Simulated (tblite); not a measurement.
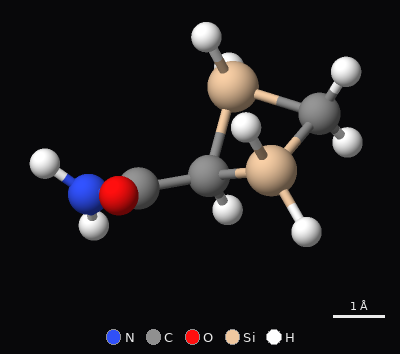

This is the input geometry for a relaxation of C$_{3}$H$_{9}$NOSi$_{2}$. The picture is a ball-and-stick view, seen from a free direction.

All numbers below come from tblite, GFN2-xTB geometry optimisation, gas phase.

```xyz
16

N     2.7096    0.0488    0.5421
C     1.5462   -0.6657    0.0884
O     1.7322   -1.7195   -0.6127
C     0.2216   -0.1745    0.4704
Si   -1.2393   -1.1714   -0.1265
C    -2.1486    0.4812   -0.0534
Si   -0.4880    1.2161   -0.5454
H     2.8646    0.3326    1.5358
H     3.4111    0.2941   -0.2120
H     0.1351    0.0861    1.5745
H    -1.1050   -1.5334   -1.5586
H    -1.7618   -2.1926    0.7569
H    -2.4412    0.7782    0.9909
H    -2.8930    0.6218   -0.8459
H    -0.3239    1.0484   -1.9948
H    -0.2272    2.5587   -0.0212
```

Where does the relaxation end?

Answer. The energy falls by 33.3 kcal/mol in 101 geometry steps. The largest moves after the best rigid fit, 1.39 Å, are those of H11 and H13. By element the largest moves are H 1.39 Å, O 1.32 Å, C 0.60 Å, N 0.46 Å, Si 0.46 Å. Among the contacts that change: N1–C2 1.439 → 1.361 Å, C4–Si7 1.863 → 1.937 Å, C4–Si5 1.867 → 1.932 Å, C2–O3 1.279 → 1.220 Å. Bond angles that change, for instance: H13–C6–H14 117.4° → 106.9°, C6–Si5–H11 107.1° → 116.9°, C6–Si7–H15 108.2° → 116.9°. Among other motions, torsion angles change about N1–C2 by about 50°, C4–Si5 by about 50°, C4–Si7 by about 45°.

Final geometry:

```xyz
16

N     2.6855   -0.3217    0.2675
C     1.4324   -0.4012   -0.2568
O     1.2580   -0.7772   -1.4046
C     0.3172   -0.0047    0.6195
Si   -1.1898   -1.1735    0.3134
C    -2.0546    0.2717   -0.6050
Si   -0.6284    1.4774   -0.1928
H     2.8567    0.0178    1.1959
H     3.4721   -0.5535   -0.3156
H     0.6437    0.1399    1.6477
H    -0.8990   -2.3673   -0.4653
H    -1.8218   -1.5218    1.5931
H    -3.0358    0.5507   -0.2315
H    -2.1620    0.0918   -1.6710
H     0.0665    2.0866   -1.3217
H    -0.9482    2.4940    0.8156
```

After the run, drawn alike:

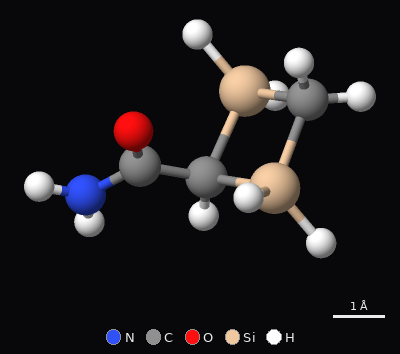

The GFN2-xTB geometry optimisation behind this (16 atoms in its input) took 0.57 s of wall time on one thread of AMD EPYC 9R45, with a peak memory of 0.18 GiB. The host was shared with other jobs, which can slow a run.
